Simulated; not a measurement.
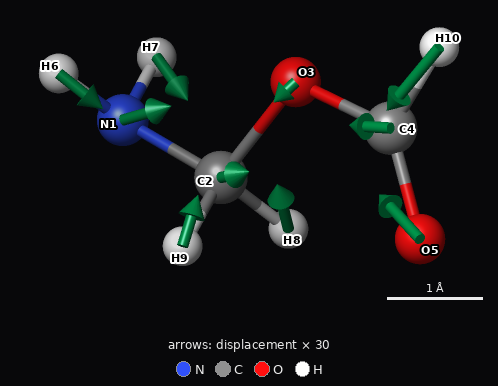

This is a relaxation of C₂H₅NO₂. The starting structure is drawn; green arrows show the displacements, 30 times their true length. The two geometries are superimposed by the best rigid fit.

Style: ball-and-stick. Shown from a free direction.

The start comes from PBE-D4/def2-SVP.

Computed with RKS PBE0-D4/def2-TZVP.

Input file:
```yaml
crystal:
  periodic: [false, false, false]
  atoms:
    - {symbol: N, position_ang: [-1.562019, 0.885860, 0.186260]}
    - {symbol: C, position_ang: [-0.617592, -0.160880, 0.153025]}
    - {symbol: O, position_ang: [0.734174, 0.332875, -0.214519]}
    - {symbol: C, position_ang: [1.704552, -0.593048, -0.257770]}
    - {symbol: O, position_ang: [1.573061, -1.776609, -0.027040]}
    - {symbol: H, position_ang: [-1.327079, 1.601339, 0.882243]}
    - {symbol: H, position_ang: [-1.669092, 1.344323, -0.724738]}
    - {symbol: H, position_ang: [-0.896558, -0.933329, -0.592596]}
    - {symbol: H, position_ang: [-0.526379, -0.654326, 1.142141]}
    - {symbol: H, position_ang: [2.670031, -0.097305, -0.543907]}
basis:
  gaussian: {orbitals: def2-TZVP}
hamiltonian: {xc: pbe0, dispersion: d4}
relax: {f_tol: 0.005, max_steps: 150}
```

Run as
```bash
dft run in.yaml --threads 4 --pin off --events-out ev --progress --plain --max-ram 10444MiB
```

Question: Describe the change and its energy.

Answer: Over 6 accepted moves (7 points after the start) the energy falls by 1.26 kcal/mol. The largest force component goes from 1.4 to 0.00086 eV/Å. The line search rejected the trial step at point 4 of the run, counted from 0. The atom that moves furthest after the best rigid fit is H10 (0.034 Å). Largest moves by element: H 0.034 Å, O 0.030 Å, N 0.022 Å, C 0.020 Å. Some distances before and after: C2–O3 1.485 → 1.464 Å, C4–H10 1.122 → 1.101 Å, C2–H8 1.109 → 1.090 Å, O3–C4 1.342 → 1.326 Å. The run took 16 s on 4 threads of Arm Neoverse V2, on a shared host.
